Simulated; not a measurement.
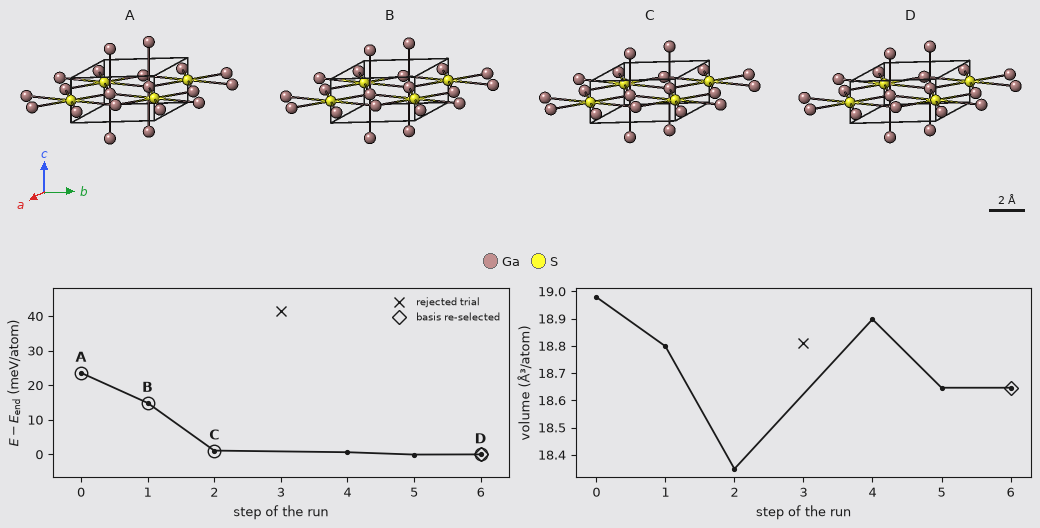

Frames of a relaxation of solid Ga₂S (a generated structure, set up in P6/mmm), marked on the history of the run. Style: ball-and-stick. Shown: the cell of the calculation, slightly off an axis.

All numbers below come from an electronic-structure code, DFT PBE, scalar-relativistic, plane waves, PAW.

Input file:
```yaml
crystal:
  lattice:
    - [4.9277566093, 0.0, 0.0]
    - [-2.4638783046, 4.2675624073, 0.0]
    - [0.0, 0.0, 2.7075300219]
  atoms:
    - { symbol: Ga, position: [0.3333333333, 0.6666666667, 0.5] }
    - { symbol: Ga, position: [0.6666666667, 0.3333333333, 0.5] }
    - { symbol: S, position: [0.0, 0.0, 0.5] }
basis:
  ecutwfc: 420
kpoints:
  mp_grid: { grid: [12, 12, 18] }
hamiltonian:
  xc: pbe
scf:
  occupations: { method: gaussian, width: 0.1 }
output:
  forces: true
  stress: true
  eigenvalues: true
relax:
  adjacent_minimum: "off"
  f_tol: 0.01
  max_steps: 80
  cell: { stress_tol: 0.05 }
```

Command:
```bash
dft run input.yaml --threads 1 --pin off --max-ram 2048MiB --backend cpu --events-out ev --progress --plain --runs-dir out
```

**What happens along the run?**

After 4 accepted moves (6 points after the start) the energy has fallen by 23.6 meV per atom. All forces vanish by symmetry, so only the cell relaxes. The pressure goes from −0.65 to −0.03 GPa. The line search rejected the trial step at point 3 of the run, counted from 0. The SCF was repeated once at an unchanged geometry on a basis and grid sized afresh for the cell, which shifted the energy by 0.1 meV per atom at most. No atom moves by more than 0.005 Å relative to the cell. The drawn cell changes as follows: a = b 4.928 → 5.057 Å (+2.6 %), c 2.708 → 2.526 Å (−6.7 %); the volume changes by −1.8 %. Among the contacts that change: Ga1–Ga1 2.708 → 2.526 Å, Ga1–S3 2.845 → 2.920 Å. The space group stays P6/mmm (No. 191). The run took 66 s on 1 thread of Intel(R) Xeon(R) Platinum 8488C (Sapphire Rapids), with other jobs on the host, peak memory 0.53 GiB. Energy changes below include the shifts from bases selected anew. From step 0 to 1: volume −1.0 %, energy −8.7 meV per atom. From step 1 to 2: volume −2.4 %, energy −13.8 meV per atom. From step 2 to 6: volume +1.6 %, energy −1.1 meV per atom.
